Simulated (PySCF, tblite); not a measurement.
# Sn2O2F4: geometry, vibrations, single-point energies

Wanted: geometry, vibrations, single-point energies for Sn2O2F4.

Programs: tblite 0.8.0 and PySCF 2.14.0, with routines of our own; each step states its level. All values are computed. Atoms count from 0.

3 further runs of the same task are left out: 3 for a known fault of the program.

## (1) The starting structure

8 atoms, charge 0, multiplicity 1; geometry from: start built from the parent or by distance geometry.

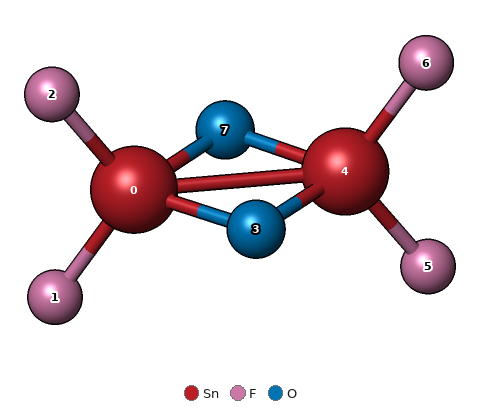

The starting geometry (tin red, fluorine pink, oxygen blue); sticks join atoms by distance alone.

## (2) Optimising the geometry with GFN2-xTB

What the job is given:

```
{"job": {"kind": "relax", "xc": "GFN2-xTB", "basis": "xTB"}, "charge": 0, "multiplicity": 1}
Sn    -0.600500    -0.469500     1.185000
F     -1.516700    -2.101500     1.345700
F     -0.640000     0.475200     2.817200
O      1.147600    -0.570900     0.346600
Sn     0.612900     0.459200    -1.179000
F      0.643300    -0.479800    -2.825800
F      1.510900     2.112600    -1.375900
O     -1.139300     0.593400    -0.363000
```

Launch:

```bash
$ OMP_NUM_THREADS=1 python redox_run.py task.json out
```

The driver reads the jobs from task.json and runs them one after another.

The log of the run:

```text
step      E/eV     max force
  0    -851.68048    0.751
  1    -851.69086    0.343
  2    -851.69411    0.062
  3    -851.69423    0.041
  4    -851.69437    0.028
  5    -851.69441    0.022
  6    -851.69445    0.016
  7    -851.69446    0.015
  8    -851.69448    0.013
  9    -851.69449    0.016
 10    -851.69451    0.016
 11    -851.69452    0.010
```

The steps of the relaxation:

```
step  energy from step 0 (eV)  largest force (eV/Å)
   0                   0.0000                0.7507
   1                  -0.0104                0.3431
   2                  -0.0136                0.0616
   3                  -0.0137                0.0409
   4                  -0.0139                0.0284
   5                  -0.0139                0.0220
   6                  -0.0140                0.0165
   7                  -0.0140                0.0153
   8                  -0.0140                0.0126
   9                  -0.0140                0.0160
  10                  -0.0140                0.0158
  11                  -0.0140                0.0100
```

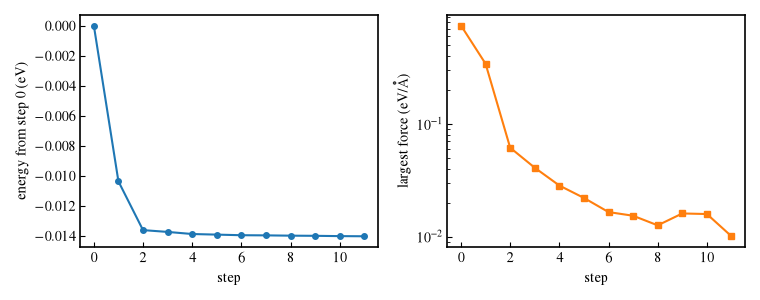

Energy and force, step by step.

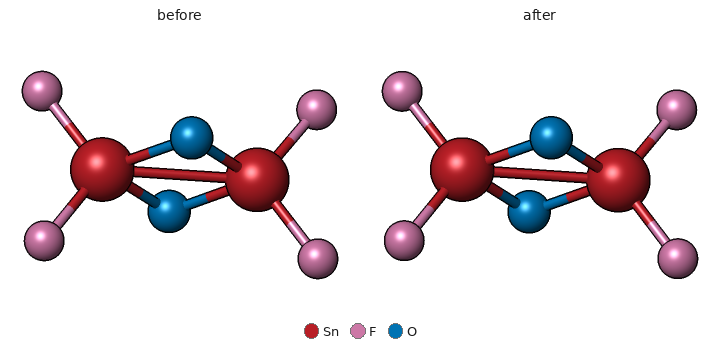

Before and after, at one scale.

Close pairs (by a distance rule), those that changed most:

```
   bond  before (Å)  after (Å)  change (Å)
 O3–Sn4       1.917      1.954      +0.037
Sn0–Sn4       2.815      2.837      +0.022
 Sn4–F5       1.896      1.880      -0.016
 Sn4–O7       1.938      1.952      +0.014
 Sn4–F6       1.892      1.880      -0.012
 Sn0–O3       1.941      1.951      +0.009
 Sn0–F2       1.886      1.880      -0.007
 Sn0–F1       1.878      1.879      +0.001
```

The final coordinates are the input of the step that follows.

## (3) Infrared spectrum with GFN2-xTB

What the job is given:

```
{"job": {"kind": "ir", "xc": "GFN2-xTB", "basis": "xTB"}, "charge": 0, "multiplicity": 1}
Sn    -0.607655    -0.463206     1.186888
F     -1.512682    -2.102366     1.348953
F     -0.639240     0.472188     2.816820
O      1.153914    -0.585558     0.357819
Sn     0.615105     0.468780    -1.196922
F      0.643435    -0.476720    -2.821539
F      1.510938     2.111880    -1.376285
O     -1.145702     0.593828    -0.364854
```

The log of the run:

```text
mode    cm-1     km/mol
  1      53.8      1.58
  2      61.6      0.00
  3      78.8      0.00
  4      89.7      0.02
  5      96.2     37.62
  6      99.0      0.02
  7     109.5     40.34
  8     135.9      0.01
  9     172.6      0.00
 10     217.6     69.57
 11     263.2      0.00
 12     307.1      8.84
 13     386.3      0.00
 14     475.4    420.88
 15     475.6      2.93
 16     483.2    206.69
 17     494.3    214.88
 18     530.6      0.02
ZPE 27.099  H(298)-E 62.025  G(298)-E -74.251 kJ/mol  S 457.07 J/(mol K)
```

The strongest bands and the atoms that carry them (share of the mass-weighted mode):

```
cm⁻¹  km/mol                               atoms
  96    37.6  F6 20 %, F2 20 %, F5 19 %, F1 19 %
 110    40.3  F5 22 %, F1 22 %, F6 22 %, F2 22 %
 218    69.6                    O7 41 %, O3 40 %
 307     8.8  O7 27 %, O3 26 %, F6 12 %, F5 12 %
 475   420.9  O7 18 %, O3 18 %, F5 13 %, F1 13 %
 476     2.9  F6 24 %, F2 21 %, F5 19 %, F1 17 %
 483   206.7  F1 21 %, F2 21 %, F5 19 %, F6 19 %
 494   214.9                    O3 43 %, O7 42 %
```

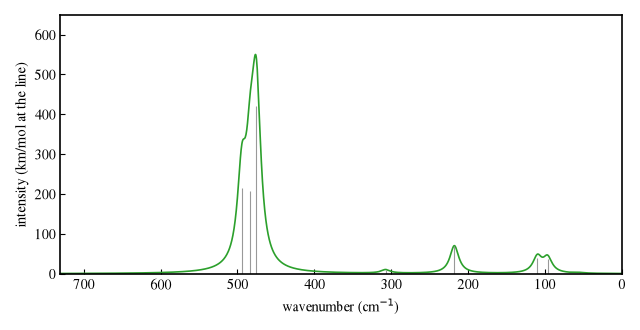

The infrared spectrum from these modes, unscaled. Lines are broadened to a width of 14 cm⁻¹ (Lorentzian).

## (4) Relaxing the molecule at PBE-D3(BJ)/def2-SVP

Settings changed since step 3:

```diff
@@ -1,2 +1,2 @@
-{"job": {"kind": "ir", "xc": "GFN2-xTB", "basis": "xTB"}, "charge": 0, "multiplicity": 1}
+{"job": {"xc": "PBE", "basis": "def2-SVP", "d3": "d3bj", "grid": 1, "kind": "geom"}, "charge": 0, "multiplicity": 1}
 Sn    -0.607655    -0.463206     1.186888
```

The log of the run:

```text
step   0  E = -977.56874703  max force = 0.037837
step   1  E = -977.58431936  max force = 0.012120
step   2  E = -977.58572191  max force = 0.011556
step   3  E = -977.58637861  max force = 0.000636
step   4  E = -977.58636945  max force = 0.001742
step   5  E = -977.58639405  max force = 0.000672
step   6  E = -977.58640921  max force = 0.000299
step   7  E = -977.58642640  max force = 0.001448
step   8  E = -977.58641626  max force = 0.001958
step   9  E = -977.58643908  max force = 0.001141
step  10  E = -977.58644627  max force = 0.000456
step  11  E = -977.58645053  max force = 0.000261
optimisation converged
```

Wall time 2.5 min (1 thread of Arm Neoverse V1, shared host); peak memory 0.49 GiB.

The steps of the relaxation:

```
step  energy from step 0 (eV)  largest force component (eV/Å)
   0                   0.0000                          1.9457
   1                  -0.4237                          0.6232
   2                  -0.4619                          0.5942
   3                  -0.4798                          0.0327
   4                  -0.4795                          0.0896
   5                  -0.4802                          0.0346
   6                  -0.4806                          0.0154
   7                  -0.4811                          0.0745
   8                  -0.4808                          0.1007
   9                  -0.4814                          0.0587
  10                  -0.4816                          0.0234
  11                  -0.4817                          0.0134
```

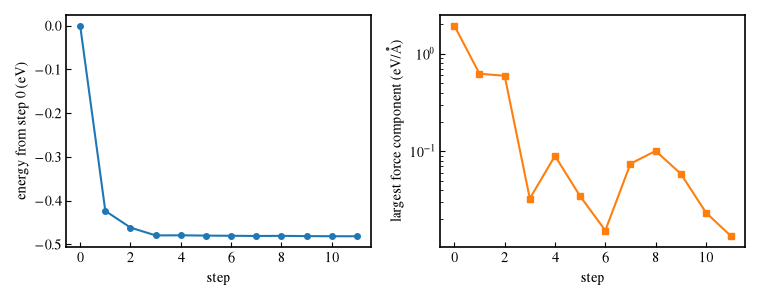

Energy and largest force along the relaxation.

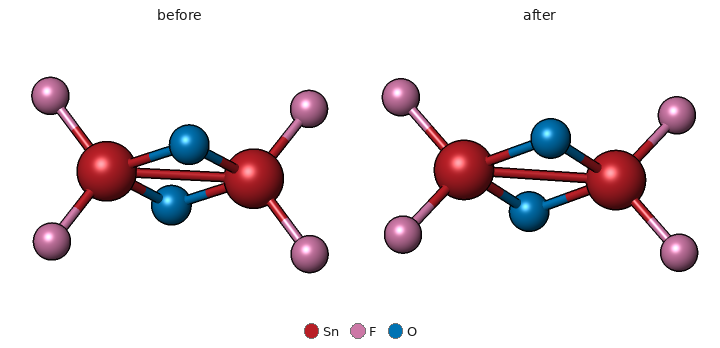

Before and after, at one scale.

Close pairs (by a distance rule), those that changed most:

```
   bond  before (Å)  after (Å)  change (Å)
Sn0–Sn4       2.837      2.939      +0.102
 Sn0–O3       1.951      2.033      +0.082
 Sn4–O7       1.952      2.033      +0.081
 Sn0–O7       1.953      2.033      +0.080
 O3–Sn4       1.954      2.032      +0.078
 Sn0–F2       1.880      1.935      +0.056
 Sn0–F1       1.879      1.935      +0.055
 Sn4–F5       1.880      1.935      +0.055
```

The end geometry stands in the next job.

```
                         at the end point                value
  point group (found at 0.08 Å tolerance)                  D2h
rotational constants (GHz, main isotopes)  2.124, 0.450, 0.409
                        dipole moment (D)                 0.00
```

## (5) Single point (Sn2O2F4): PBE0-D3(BJ)/ma-def2-SVP

Geometry: PBE-D3(BJ)/def2-SVP.

What the job is given:

```
{"job": {"kind": "sp", "xc": "PBE0", "basis": "ma-def2-SVP", "d3": "d3bj", "grid": 2}, "charge": 0, "multiplicity": 1}
Sn    -0.611188    -0.503774     1.229336
F     -1.626186    -2.128592     1.499961
F     -0.586930     0.301880     2.988639
O      1.184844    -0.693739     0.295362
Sn     0.615636     0.508129    -1.241653
F      0.591699    -0.295425    -3.001607
F      1.630562     2.132960    -1.510763
O     -1.180515     0.697502    -0.308393
```

The log of the run:

```text
coarse grid: 47616 points
cycle   1  E = -975.3502966508  dE = -4.421e+01  |g| = 3.428e+00  |ddm| = 1.394e+01
cycle   2  E = -975.2359478262  dE =  1.143e-01  |g| = 3.638e+00  |ddm| = 1.300e+01
cycle   3  E = -977.3881988043  dE = -2.152e+00  |g| = 1.099e+00  |ddm| = 3.900e+00
cycle   4  E = -977.5071923880  dE = -1.190e-01  |g| = 6.901e-01  |ddm| = 1.332e+00
cycle   5  E = -977.5987083638  dE = -9.152e-02  |g| = 2.035e-01  |ddm| = 7.126e-01
cycle   6  E = -977.6063769204  dE = -7.669e-03  |g| = 3.017e-02  |ddm| = 1.433e-01
cycle   7  E = -977.6065481499  dE = -1.712e-04  |g| = 4.930e-03  |ddm| = 3.199e-02
cycle   8  E = -977.6065426297  dE =  5.520e-06  |g| = 7.054e-03  |ddm| = 9.263e-03
cycle   9  E = -977.6065530788  dE = -1.045e-05  |g| = 5.570e-04  |ddm| = 5.742e-03
cycle  10  E = -977.6065531532  dE = -7.437e-08  |g| = 1.324e-04  |ddm| = 6.875e-04
final grid: 96920 points
cycle  11  E = -977.6062378468  dE = -3.521e-07  |g| = 4.234e-04  |ddm| = 2.058e-03
cycle  12  E = -977.6062377746  dE =  7.222e-08  |g| = 7.693e-04  |ddm| = 7.854e-04
cycle  13  E = -977.6062378777  dE = -1.031e-07  |g| = 4.815e-05  |ddm| = 5.206e-04
cycle  14  E = -977.6062378777  dE = -6.116e-11  |g| = 4.147e-05  |ddm| = 6.476e-05
converged SCF energy = -977.6062378777
```

Run time: 10 s. Hardware: 1 thread of Arm Neoverse V1, shared host; peak memory 0.63 GiB.

## (6) Single point (Sn2O2F4+ (doublet)): PBE0-D3(BJ)/ma-def2-SVP

Geometry: PBE-D3(BJ)/def2-SVP, that of another charge or spin state.

Settings changed since step 5:

```diff
@@ -1,2 +1,2 @@
-{"job": {"kind": "sp", "xc": "PBE0", "basis": "ma-def2-SVP", "d3": "d3bj", "grid": 2}, "charge": 0, "multiplicity": 1}
+{"job": {"kind": "sp", "xc": "PBE0", "basis": "ma-def2-SVP", "d3": "d3bj", "grid": 2}, "charge": 1, "multiplicity": 2}
 Sn    -0.611188    -0.503774     1.229336
```

The log of the run:

```text
final grid: 96920 points
cycle   1  E = -977.1617165748  dE =  5.912e-09  |g| = 1.679e-04  |ddm| = 1.972e-04
cycle   2  E = -977.1617165396  dE =  3.518e-08  |g| = 3.566e-04  |ddm| = 3.757e-04
cycle   3  E = -977.1617165854  dE = -4.582e-08  |g| = 7.599e-06  |ddm| = 2.540e-04
cycle   4  E = -977.1617165856  dE = -1.139e-10  |g| = 1.007e-05  |ddm| = 2.604e-05
converged SCF energy = -977.1617165856
```

Wall time 2 min (1 thread of Arm Neoverse V1, shared host); peak memory 0.67 GiB.

[end of part 1 of 2]
